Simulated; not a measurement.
## Al₂GaP₃: single-point calculation

- system: Al₂GaP₃ (6 atoms in the cell)
- method: DFT, PBE, plane waves, PAW, no spin polarisation

The structure was built on a prototype by a generator; it need not be a known phase. The geometry comes from this level: r2SCAN (a point of a series of volumes). It belongs to a series of runs on one base structure; here: volume -4%. Figures and captions count atoms from 1; the log counts them from 0 in places.

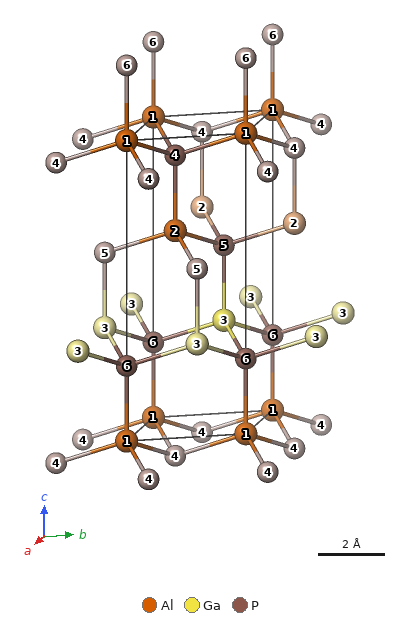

The structure (ball-and-stick view of the cell of the calculation, seen slightly off an axis; neighbours outside the cell are drawn fainter; atoms are numbered from 1 in the order of the input). An atom can appear more than once, as a periodic image. Near neighbours in the periodic cell (some may lie outside the picture): Al has 4 P at 2.34 Å; Ga has 4 P at 2.33 to 2.34 Å; P has 4 Al at 2.34 Å; P has 3 Al at 2.34 Å and 1 Ga at 2.33 Å; P has 1 Al at 2.34 Å and 3 Ga at 2.34 Å.

**Input**
```yaml
crystal:
  lattice:
    - [3.8160246361, 0.0, 0.0]
    - [-1.908012318, 3.3047742764, 0.0]
    - [0.0, 0.0, 9.3457992402]
  atoms:
    - { symbol: Al, position: [0.0, 0.0, 0.0001896586] }
    - { symbol: Al, position: [0.6666666667, 0.3333333333, 0.6661207826] }
    - { symbol: Ga, position: [0.3333333333, 0.6666666667, 0.3335091645] }
    - { symbol: P, position: [0.6666666667, 0.3333333333, 0.9167540636] }
    - { symbol: P, position: [0.3333333333, 0.6666666667, 0.5832435861] }
    - { symbol: P, position: [0.0, 0.0, 0.2501827445] }
kpoints:
  mp_grid: { grid: [6, 6, 2] }
hamiltonian:
  xc: pbe
scf:
  occupations: { method: fermi_dirac, width: 0.02 }
  n_extra_bands: 5
output:
  forces: true
  stress: true
  eigenvalues: true
basis:
  ecutwfc: 260
```

Machine: 2 threads of Arm Neoverse V1, 24 GiB of memory available, shared host.

Command:
```bash
dft run input.yaml --threads 2 --pin off --max-ram 3686MiB --backend cpu --events-out ev --progress --plain --runs-dir out
```

**Output**
```
Warning: basis.ecutwfc = 260 eV is below the records' recommended 420 eV, and the density's cutoff is lower with it unless basis.ecutrho_ratio is high enough to keep the records' density cutoff: compare with a run at a higher cutoff
scf.n_extra_bands = 5 over 17 filled bands (N_el = 34.0): the run solves 22 bands
Engine: dft, aarch64-unknown-linux-gnu
Pseudopotentials: kind: paw
Pseudopotential: Al, paw, valence charge 3, recommended cutoff 420 eV (normal), Al.paw
Pseudopotential: Ga, paw, valence charge 13, recommended cutoff 420 eV (normal), Ga.paw
Pseudopotential: P, paw, valence charge 5, recommended cutoff 420 eV (normal), P.paw
Functional definition: PBE
  parameter kappa = 0.804
  parameter beta = 0.06672455060314922
  exchange = pbe_x(kappa = kappa, mu = beta*pi^2/3)
  correlation = pbe_c(beta = beta)
Crystal: 6 atoms, lattice volume = 117.861 Å³
Basis set: ecut = 260 eV, 1057 PW (Γ), exchange–correlation on 48×48×100 points (8 copies of the dense FFT grid, shifted against one another)
Bands: 22, of which v1, the nominal top of the filled ones, is band 17 counted from 1 (16 counted from 0)
Symmetry: 6 space group operations
Space group: P3m1 (ITA 156), of the structure as read, at distance tolerance 4.9e-5 Å
k-points: 14 of 72 (time reversal used)
Non-local potential: Al, projectors of the file, l = 0: 2, l = 1: 2, l = 2: 1
Non-local potential: Ga, projectors of the file, l = 0: 2, l = 1: 2, l = 2: 3, l = 3: 1
Non-local potential: P, projectors of the file, l = 0: 2, l = 1: 2, l = 2: 2
PAW form: soft (Blöchl's): semilocal exchange-correlation on the pseudo side does not see the compensation charge
PAW one-centre angular grid: Al, 110 points (default); XC on 64 Gauss nodes
PAW one-centre angular grid: Ga, 590 points (default); XC on 64 Gauss nodes
PAW one-centre angular grid: P, 110 points (default); XC on 64 Gauss nodes
Initial density: superposition of atomic densities (neutral atoms: chi_scale 0, normalization atom), corrected by the library's trained network
Initial wavefunctions: pseudopotential atomic-orbital guess
Functional: x = pbe(κ = 0.804, μ = 0.2195149727645171), c = pbe(β = 0.06672455060314922)
SCF iter   1: F=—  HF=-7127.044279 eV  |F-HF|=—  |Δ(HF+E_count)|=         —  Δρ=3.96e-3  dr2=8.46e-3  ethr=1.77e-3  ⟨swp⟩=8.8  Hψ=1877  notcnv=0
preconditioner: auto → Resta (q_TF=auto, 2.218 Å⁻¹)  ε∞=4.1  [insulator: Δε(μ)=1.479 eV  Ē_g=11.261 eV  σ=0.020 eV  W_gap=1.00  n_scr=24 (ndim 8)  ℏωp=19.9 eV  f_vac=0.000  D(μ)=0.00/eV (n_scr^D=0)  ε∞_Penn≈4.1]
SCF iter   2: F=—  HF=-7126.965903 eV  |F-HF|=—  |Δ(HF+E_count)|=   7.84e-2  Δρ=5.54e-3  dr2=2.34e-2  ethr=2.49e-5  ⟨swp⟩=3.6  Hψ=918  notcnv=0  defer=14
SCF iter   3: F=—  HF=-7126.964650 eV  |F-HF|=—  |Δ(HF+E_count)|=   1.25e-3  Δρ=2.53e-3  dr2=4.28e-3  ethr=2.49e-5  ⟨swp⟩=2.6  Hψ=597  notcnv=0  defer=15
SCF iter   4: F=—  HF=-7126.963291 eV  |F-HF|=—  |Δ(HF+E_count)|=   1.36e-3  Δρ=1.91e-4  dr2=6.01e-5  ethr=1.26e-5  ⟨swp⟩=2.3  Hψ=468  notcnv=0  defer=15
SCF iter   5: F=—  HF=-7126.963101 eV  |F-HF|=—  |Δ(HF+E_count)|=   1.91e-4  Δρ=7.63e-5  dr2=7.55e-6  ethr=1.77e-7  ⟨swp⟩=2.3  Hψ=576  notcnv=0  defer=14
SCF iter   6: F=—  HF=-7126.963106 eV  |F-HF|=—  |Δ(HF+E_count)|=   5.61e-6  Δρ=2.37e-5  dr2=1.54e-6  ethr=2.22e-8  ⟨swp⟩=2.1  Hψ=533  notcnv=0  defer=14
SCF iter   7: F=-7126.963107 eV  HF=-7126.963107 eV  |F-HF|=4.66e-8  |Δ(HF+E_count)|=   2.34e-7  Δρ=6.22e-6  dr2=8.25e-8  ethr=2.94e-10  ⟨swp⟩=9.3  Hψ=1761  notcnv=0
SCF 1 converged in 7 iterations: F = -7126.963107 eV  dr2 = 8.25e-8
  greatest PAW one-centre occupation: 0.992 electrons in one spin orbital (limit 2), on the Ga atom at site 2 (counted from 0), in its partial waves of l = 2
```

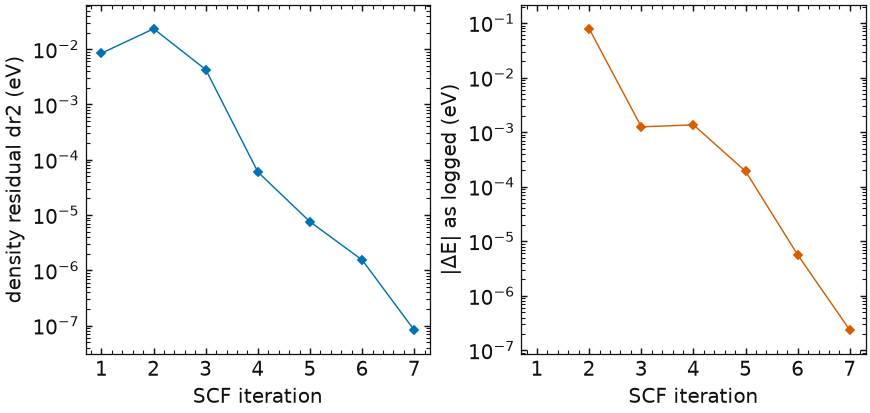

Convergence of the self-consistent field: density residual dr2 and size of the energy change against the SCF iteration. The residual comes down, with one marked jump up, by a factor of about 3, at step 2.

```
SCF converged after 7 iterations
Free energy (F): -7126.963107 eV
Harris-Foulkes:  -7126.963107 eV  (|F-HF|=4.66e-8)
Internal energy: -7126.963107 eV  (E = F + TS)
E sigma→0 (E₀):  -7126.963107 eV
Fermi energy:    6.866100 eV
--- Per-component energies (eV) ---
  E_band       = -56.205544
  E_kinetic    = 376.989869
  E_local      = -3087.185862  (includes V_loc(G=0)·N_el)
  E_nonlocal   = 562.156664
  E_hartree    = 1430.077486
  E_xc         = -335.051446
  E_vxc        = -300.714104  (∫ρ·V_xc dr)
  E_paw        = -4644.412751  (= ΣΔE_a)
  E_vpaw       = -467.587700  (= ΣTr[D̂ρ^β])
  E_aug_tail   = -0.020406  (compensation charges beyond the density's cutoff)
  E_ewald      = -1429.516660
  E_smearing   = -0.000000  (= −TS)
  E_closure    = 0.000000  (closes the sum)
  Σ components = -7126.963107   (vs F -7126.963107, Δ=0.00e0)
--- Forces (eV/Å), atoms counted from 1 ---
  atom   1  Al     0.00000000    -0.00000000    -0.00788844
  atom   2  Al     0.00000000    -0.00000000     0.03974225
  atom   3  Ga     0.00000000    -0.00000000    -0.01914840
  atom   4  P      0.00000000     0.00000000    -0.00594819
  atom   5  P     -0.00000000     0.00000000     0.07593060
  atom   6  P     -0.00000000     0.00000000    -0.08262258
  max |Σ_I F_I| component: 6.52e-5 eV/Å
--- Stress (GPa, compression-positive) ---
        6.073471       0.000000       0.000000
        0.000000       6.073471      -0.000000
        0.000000      -0.000000       5.838735
  P = ⅓ Tr σ = 5.9952 GPa (59.952 kbar)
--- Band table (eV; the first three rows and the last of 14) ---
  k-point 0: bands = ["-8.8707", "-8.8274", "-8.8274", "-8.7534", "-8.7534", "-5.9611", "-4.7942", "-4.5951", "1.1658", "1.5592", "5.2781", "5.2781", "5.4059", "5.4059", "6.0892", "6.1257", "6.1257", "8.4453", "9.1238", "9.5261", "10.4966", "10.4966"]
  k-point 1: bands = ["-8.8949", "-8.8466", "-8.8466", "-8.7767", "-8.7767", "-5.7783", "-5.4404", "-4.0123", "0.0192", "3.8480", "4.2354", "5.1688", "5.1688", "5.6565", "5.6565", "5.9503", "5.9503", "8.4848", "9.4331", "9.7369", "10.8778", "10.8778"]
  k-point 2: bands = ["-8.9145", "-8.8647", "-8.8603", "-8.7876", "-8.7865", "-5.6731", "-4.5407", "-4.3567", "1.2179", "1.6575", "3.6637", "4.2480", "4.3567", "4.6667", "5.2993", "5.6669", "5.8029", "9.2002", "9.6577", "10.0557", "10.5474", "11.1215"]
  k-point 13: bands = ["-8.9448", "-8.8858", "-8.8554", "-8.7987", "-8.7986", "-3.5410", "-3.4576", "-3.3561", "-0.1167", "0.7997", "0.8182", "2.5940", "2.6789", "2.7103", "3.8144", "3.8828", "3.8828", "9.9872", "9.9888", "10.4283", "10.6915", "10.9619"]
```

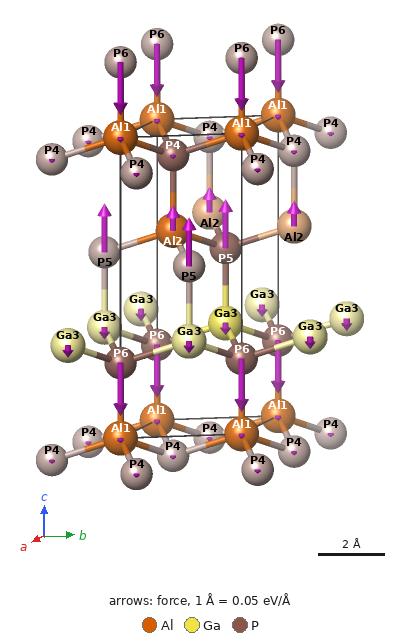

Forces on the atoms as pink arrows (ball-and-stick view of the cell of the calculation, seen slightly off an axis; neighbours outside the cell are drawn fainter; atoms are numbered from 1 in the order of the input). The largest act on P6 (0.08 eV/Å); P5 (0.08 eV/Å); Al2 (0.04 eV/Å). The geometry is not a stationary point of this energy.

**Key numbers**

```json
{"quantity": "outcome", "value": "converged"}
{"quantity": "space group (tolerance 0.01 Å)", "value": "P3m1 (156)"}
{"quantity": "electrons treated", "value": "34"}
{"quantity": "free energy", "value": "−7126.9631 eV"}
{"quantity": "Fermi energy", "value": "6.866 eV"}
{"quantity": "gap on the k-point mesh", "value": "1.49 eV"}
{"quantity": "pressure", "value": "6.00 GPa"}
{"quantity": "largest force (length of the vector)", "value": "0.083 eV/Å"}
{"quantity": "wall time", "value": "1.4 s (CPU time 2.5 s)"}
{"quantity": "peak memory", "value": "0.29 GiB"}
```

**Remarks**

The program warns: the cutoff is below the recommended one.
